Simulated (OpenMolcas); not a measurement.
Multiconfigurational calculation: Cm⁴⁺ complex (part 2 of 2)

The same run, continued: Cm⁴⁺ with 8 ligands (Cl; square antiprism, 2.71 Å), neutralised by 8 outer point charges of +0.5 e, whose field is part of the energies. Method: state-averaged CASSCF, active space 6 electrons in the shell 5f, basis ANO-RCC-VDZP on the metal and ANO-RCC-VDZP on the ligands, DKH2 scalar Hamiltonian, spin-orbit coupling by RASSI with atomic mean-field integrals (OpenMolcas).

## The program's output (extracts), continued
```
--- RASSI ---
SPIN-FREE ENERGIES:
  (Shifted by EMIN (a.u.) =     -34880.1954365308)

 SF State       Relative EMIN(au)   Rel lowest level(eV)    D:o, cm**(-1)

     1             0.0000000000        0.0000000000              0.0000
     2             0.0000000105        0.0000002859              0.0023
     3             0.0044010606        0.1197589611            965.9212
     4             0.0045889314        0.1248711840           1007.1540
     5             0.0045889314        0.1248711840           1007.1540
     6             0.0056087482        0.1526218136           1230.9779
     7             0.0056087482        0.1526218136           1230.9779
     8             0.0907031084        2.4681573175          19907.0313
     9             0.0915457181        2.4910858937          20091.9627
    10             0.0915457192        2.4910859254          20091.9630
    11             0.0922234537        2.5095280205          20240.7085
    12             0.0922234537        2.5095280205          20240.7085
    13             0.0989921300        2.6937130837          21726.2612
    14             0.0989943184        2.6937726342          21726.7415
    15             0.1000846683        2.7234425665          21966.0457
    16             0.1004406518        2.7331293716          22044.1750
    17             0.1004406518        2.7331293716          22044.1750
    18             0.1010126524        2.7486943007          22169.7147
    19             0.1010126596        2.7486944965          22169.7162
    20             0.1020282484        2.7763300749          22392.6122
    21             0.1020282484        2.7763300749          22392.6122
    22             0.1031808338        2.8076935227          22645.5755
    23             0.1033015253        2.8109777053          22672.0642
    24             0.1045022034        2.8436498213          22935.5826
    25             0.1045022034        2.8436498213          22935.5826
    26             0.1047920115        2.8515359009          22999.1881
    27             0.1047920115        2.8515359009          22999.1881
    28             0.1054522308        2.8695013839          23144.0895
    29             0.1054522308        2.8695013839          23144.0895
    30             0.1065948680        2.9005941257          23394.8694
    31             0.1065948680        2.9005941257          23394.8694
    32             0.1066888624        2.9031518428          23415.4987
    33             0.1066888642        2.9031518931          23415.4992
    34             0.1083209401        2.9475629399          23773.6984
    35             0.1084302425        2.9505372104          23797.6875
    36             0.1089978810        2.9659834410          23922.2698
    37             0.1089978810        2.9659834410          23922.2698
    38             0.1104449074        3.0053590333          24239.8553
    39             0.1197539673        3.2586714581          26282.9578
    40             0.1197597298        3.2588282635          26284.2225
Eigenvalues of complex Hamiltonian:
   -----------------------------------
  (Shifted by EMIN (a.u.) =     -34880.1954365308)

 SO State       Relative EMIN(au)   Rel lowest level(eV)    D:o, cm**(-1)

     1            -0.0686729736        0.0000000000              0.0000
     2            -0.0573374486        0.3084553481           2487.8602
     3            -0.0562012959        0.3393716390           2737.2169
     4            -0.0562012959        0.3393716384           2737.2169
     5            -0.0416436797        0.7355045560           5932.2443
     6            -0.0416436797        0.7355045565           5932.2443
     7            -0.0407855486        0.7588554930           6120.5823
     8            -0.0407855463        0.7588555548           6120.5828
     9            -0.0406112791        0.7635976083           6158.8301
    10            -0.0280428639        1.1056016073           8917.2783
    11            -0.0280428639        1.1056016084           8917.2783
    12            -0.0279803679        1.1073022098           8930.9946
    13            -0.0279803658        1.1073022686           8930.9951
    14            -0.0279160691        1.1090518692           8945.1066
    15            -0.0279160691        1.1090518689           8945.1066
    16            -0.0268058967        1.1392611987           9188.7613
    17            -0.0186686279        1.3606875646          10974.6853
    18            -0.0184359695        1.3670185205          11025.7479
    19            -0.0183248431        1.3700424261          11050.1374
    20            -0.0170095511        1.4058333450          11338.8106
    21            -0.0170095510        1.4058333455          11338.8106
    22            -0.0156808827        1.4419882541          11630.4196
    23            -0.0156808826        1.4419882546          11630.4196
    24            -0.0149528816        1.4617981717          11790.1974
    25            -0.0149528789        1.4617982453          11790.1980
    26            -0.0092917384        1.6158457251          13032.6747
    27            -0.0092917385        1.6158457244          13032.6747
    28            -0.0078622343        1.6547445130          13346.4146
    29            -0.0078622312        1.6547445986          13346.4153
    30            -0.0075497897        1.6632465649          13414.9882
    31            -0.0075497897        1.6632465654          13414.9883
    32            -0.0074646972        1.6655620505          13433.6639
    33            -0.0070708702        1.6762786273          13520.0989
    34            -0.0070708702        1.6762786271          13520.0989
    35            -0.0059745549        1.7061108888          13760.7123
    36            -0.0056457891        1.7150570595          13832.8681
    37            -0.0007965678        1.8470110958          14897.1491
    38            -0.0002375178        1.8622236199          15019.8464
    39            -0.0002375176        1.8622236249          15019.8465
    40            -0.0000206258        1.8681255533          15067.4487
    41            -0.0000206251        1.8681255720          15067.4489
Weights of the five most important spin-orbit-free states for each spin-orbit state.

 SO State  Total energy (au)           Spin-free states, spin, and weights
 -------------------------------------------------------------------------------------------------------
    1        -0.068673       1 3.0  0.0884    2 3.0  0.0884    4 3.0  0.0849    5 3.0  0.0849    3 3.0  0.0739
    2        -0.057337       4 3.0  0.2131    5 3.0  0.2131    1 3.0  0.1096    2 3.0  0.1096    9 2.0  0.1071
    3        -0.056201       7 3.0  0.1462    3 3.0  0.1364    1 3.0  0.1124    2 3.0  0.1124   12 2.0  0.1051
    4        -0.056201       6 3.0  0.1462    3 3.0  0.1364    1 3.0  0.1124    2 3.0  0.1124   11 2.0  0.1051
    5        -0.041644       1 3.0  0.2232    2 3.0  0.2232    4 3.0  0.1097    5 3.0  0.1097    7 3.0  0.0721
    6        -0.041644       1 3.0  0.2232    2 3.0  0.2232    5 3.0  0.1097    4 3.0  0.1097    6 3.0  0.0721
    7        -0.040786       1 3.0  0.2606    3 3.0  0.1625    7 3.0  0.1405    6 3.0  0.1405    4 3.0  0.0618
    8        -0.040786       2 3.0  0.2606    3 3.0  0.1625    6 3.0  0.1405    7 3.0  0.1405    5 3.0  0.0618
    9        -0.040611       4 3.0  0.2321    5 3.0  0.2321    3 3.0  0.1766    7 3.0  0.0909    6 3.0  0.0909
   10        -0.028043       3 3.0  0.1818    1 3.0  0.1790    2 3.0  0.1790    5 3.0  0.1143    4 3.0  0.1143
   11        -0.028043       3 3.0  0.1818    1 3.0  0.1790    2 3.0  0.1790    4 3.0  0.1143    5 3.0  0.1143
   12        -0.027980       3 3.0  0.1908    1 3.0  0.1579    6 3.0  0.1563    7 3.0  0.1563    5 3.0  0.1151
```

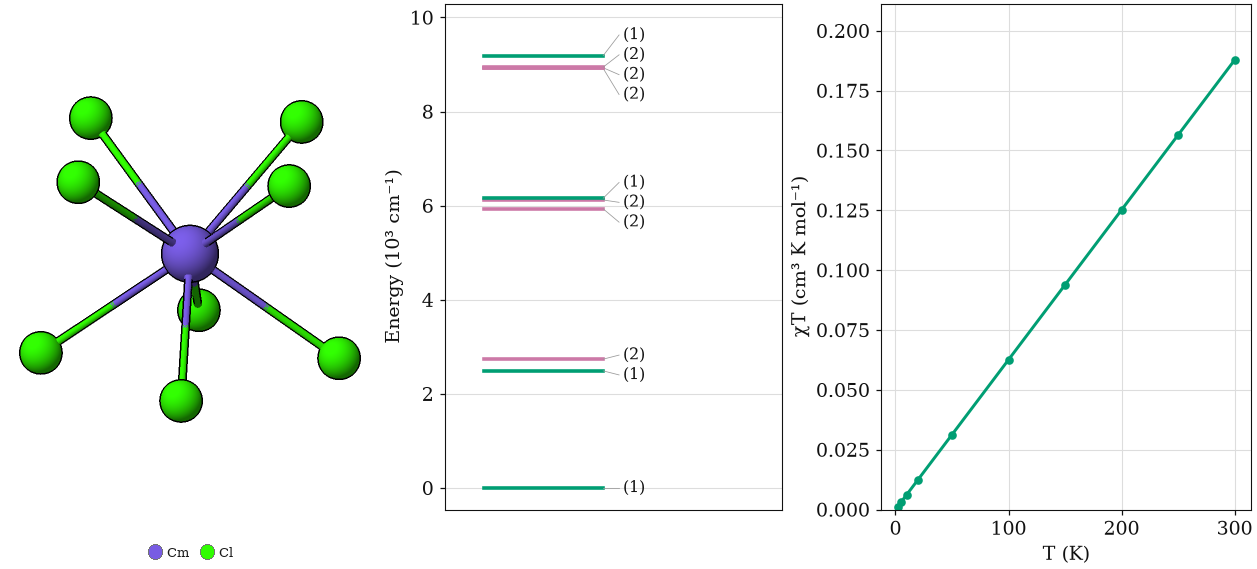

Fig. 1: Cm⁴⁺ (5f⁶) with 8 ligands, Cl⁻, at 2.71 Å (arrangement: square antiprism, D4d), axial distortion 0.95, neutralised by outer point charges of +0.5 e, and its levels and susceptibility. Labels give the representation in O, Td, D4 or D3 as the site allows (double group for half-integer spin) where it could be assigned and, in brackets, the degeneracy; spin-free states, where drawn, share the zero of the spin-orbit levels. Powder susceptibility by Van Vleck's formula. The ground level is non-degenerate, 56 % from states of spin multiplicity 7 (of the 140 states of multiplicity 5, 89 enter the spin-orbit step), effective J = 0.09, with |mJ| = 0 the largest share (100 %). The next level lies at 2,490 cm⁻¹. χT is close to 0 cm³ K mol⁻¹ at 2 K and 0.188 at 300 K, an effective moment of 1.23 μB. The active orbitals hold 97 to 99 % metal character (Löwdin), and the Mulliken charge of the metal is +2.06.

## Key numbers

```
                                 quantity                 value
                                  outcome             converged
      energy of the lowest spin-free term  −34880.19544 hartree
    energy of the lowest spin-orbit level  −34880.26411 hartree
largest spread among components of a term              0.0 cm⁻¹
                                wall time               8.6 min
                              peak memory                 1 GiB
```

## Notes

Without dynamic correlation the splittings between terms come out too large, often by 20 to 50 %. Caveats: high states of lower spin cut, order of 5f levels may be wrong; covalent bonds, ligand orbitals missing from the active space; distances are set from ionic radii, not optimised; spin-free states above about 39,000 cm⁻¹ are left out of the spin-orbit step.

Hardware: one thread of Arm Neoverse V1. The host was shared with other jobs.
